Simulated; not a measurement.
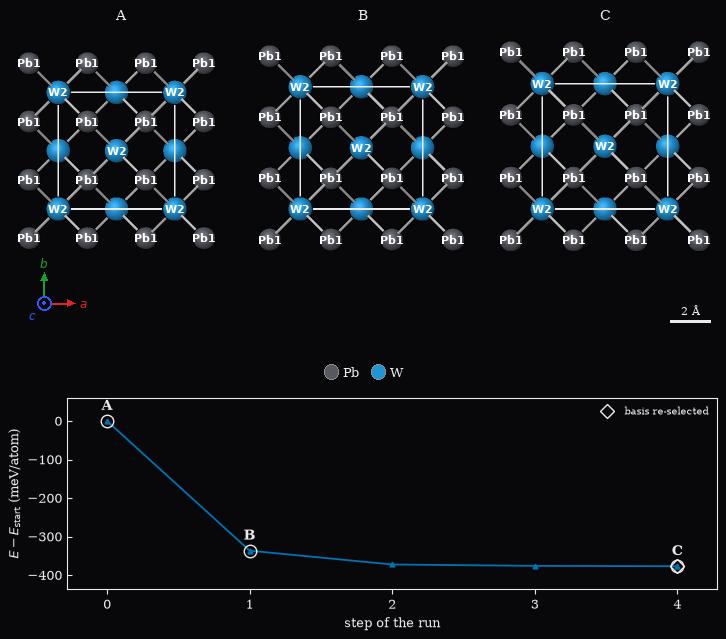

Frames of a relaxation of a crystal of PbW (a generated structure, set up in F-43m) (coarse preliminary run), marked on the history of the run. Style: ball-and-stick. Shown: the conventional cell (4 times the calculation's cell), along the c axis. Lengths and directions refer to the drawn axes.

Computed with DFT PBE, scalar-relativistic, plane waves, PAW.

Input
```yaml
crystal:
  lattice:
    - [0.0, 2.93753783, 2.93753783]
    - [2.93753783, 0.0, 2.93753783]
    - [2.93753783, 2.93753783, 0.0]
  atoms:
    - { symbol: Pb, position: [0.25, 0.25, 0.25] }
    - { symbol: W, position: [0.0, 0.0, 0.0] }
basis:
  ecutwfc: 420
kpoints:
  mp_grid: { grid: [6, 6, 6] }
hamiltonian:
  xc: pbe
scf:
  occupations: { method: gaussian, width: 0.1 }
  lower_state_search: "off"
output:
  forces: true
  stress: true
  eigenvalues: true
relax:
  adjacent_minimum: "off"
  f_tol: 0.04
  max_steps: 70
  cell: { stress_tol: 0.4 }
```

Run as
```bash
dft run input.yaml --threads 1 --pin off --max-ram 2560MiB --backend cpu --events-out ev --progress --plain --runs-dir out
```

Describe the path.

Answer. No atom moves by more than 0.005 Å relative to the cell. The volume changes by +24.4 %, with a = b = c 5.875 → 6.319 Å (+7.6 %). Some distances before and after: Pb1–W2 2.544 → 2.736 Å. The space group stays F-43m (No. 216). Over 3 accepted moves (4 points after the start) the energy falls by 377 meV per atom. All forces vanish by symmetry, so only the cell relaxes. The pressure goes from 23.97 to 0.02 GPa. At 1 point the geometry stayed and the basis and grid were re-selected for the new cell (energy shift of 0.9 meV per atom at most each time). Energy changes below include the shifts from bases selected anew. From step 0 to 1: volume +15.3 %, energy −337 meV per atom. From step 1 to 4: volume +7.9 %, energy −40.4 meV per atom.

Run time: the PBE cell relaxation behind this (2 atoms in its input) took 7.4 s of wall time on one thread of Arm Neoverse V2, with a peak memory of 0.33 GiB. The host was shared, so the time is rough. The program was a development build.
